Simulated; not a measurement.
## Electronic structure of CH$_{3}$ClFGa in real space

```tsv
atom	x (Å)	y (Å)	z (Å)
C	1.0167	0.8076	-1.1409
Cl	-0.6729	0.2328	-0.7705
F	-0.3634	2.4670	0.8971
Ga	1.7149	2.5231	-0.0588
H	-0.7492	1.7003	0.4601
H	1.0280	0.9988	-2.2268
H	1.6677	-0.0630	-0.9564
```

Geometry: PBE0-D3(BJ)/def2-SVP.

These are results of isolated molecule in a Gaussian basis; Kohn-Sham density functional theory, functional PBE0, not measurements.

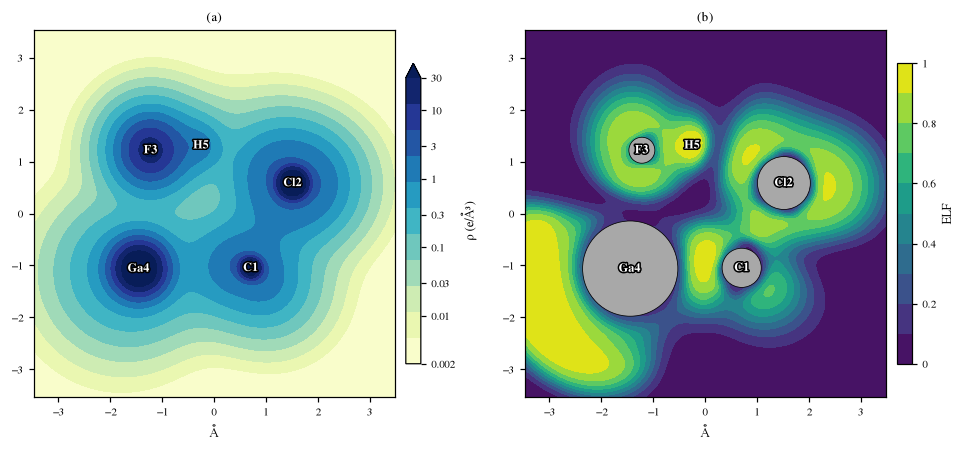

Figure 1. (a) total electron density; (b) ELF on the plane of atoms Cl2, C1 and Ga4. Grey discs cover the atomic cores in the ELF map.

Q: Describe what can be read from this map.

A: Atoms in the plane: C, Cl, F, Ga and H. C–Cl (1.82 Å): ρ at the midpoint is about 1.2 e/Å³; the ELF peaks at about 0.85 between the atoms, as expected for localised, covalent bonding. C–Ga (2.15 Å): ρ at the midpoint is about 0.59 e/Å³; the ELF peaks at about 0.95 in the valence shell of C, 0.7 Å from its nucleus, and is about 0.60 at the midpoint. F–H (0.96 Å): ρ is about 4.4 e/Å³ halfway; the ELF climbs to about 0.95 towards the hydrogen, as it does in any bond to H; a covalent bond by its length. The ELF also peaks beside Cl2 and F3, away from the bonds: lone-pair regions.

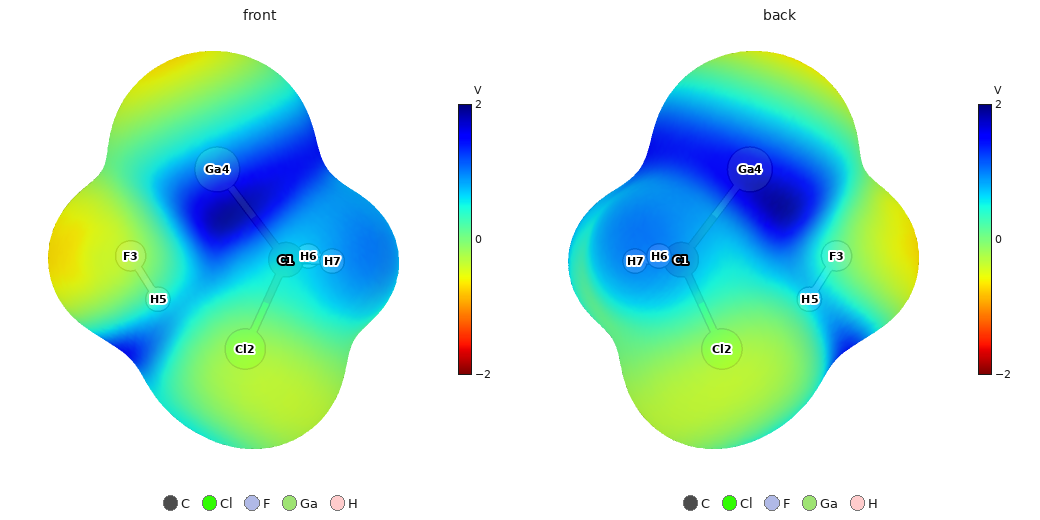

Figure 2. The electrostatic potential painted on the density surface at 0.002 e/bohr³, seen from the front and from behind; the colour scale runs from red (negative) to blue (positive).

Q: Which sites attract a positive test charge, and which a negative one?

A: A positive charge is drawn to the negative regions and a negative charge to the positive ones. The most negative region (about −0.7 V) lies over F3, the most positive (about +1.9 V) over Ga4. Cl2 shows a σ-hole: about +0.5 V at the tip opposite its bond, against about 0.0 V on its flanks.

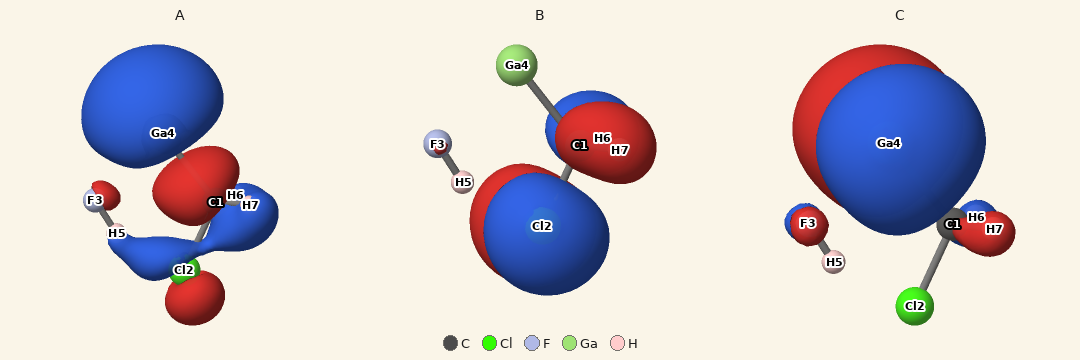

Figure 3. Three frontier orbitals at ±0.08 Å⁻³ᐟ² (blue and red are the two phases), in no order.

Q: Which picture is the HOMO−1, the HOMO and the LUMO?

A: B is the HOMO−1 (−8.91 eV). Its weight (Hirshfeld) is mainly on Cl2 (about 75 %) and C1 (about 10 %); largely a lone pair of Cl2. A is the HOMO (−6.01 eV). It lies mainly on Ga4 (about 60 %), C1 (about 25 %) and Cl2 (about 10 %). C is the LUMO (−1.41 eV). Its weight (Hirshfeld) is mainly on Ga4 (about 90 %).

Q: What is the HOMO–LUMO gap?

A: 4.60 eV between the orbital energies.

The run behind this (7 atoms in its input) took 7.5 s of wall time on 2 threads of Arm Neoverse V1. Command: `dft run input.yaml --threads 2 --pin off --max-ram 4350MiB --events-out events.jsonl --progress --plain --runs-dir runs`. The host was shared, so the time is rough. The program was a development build.
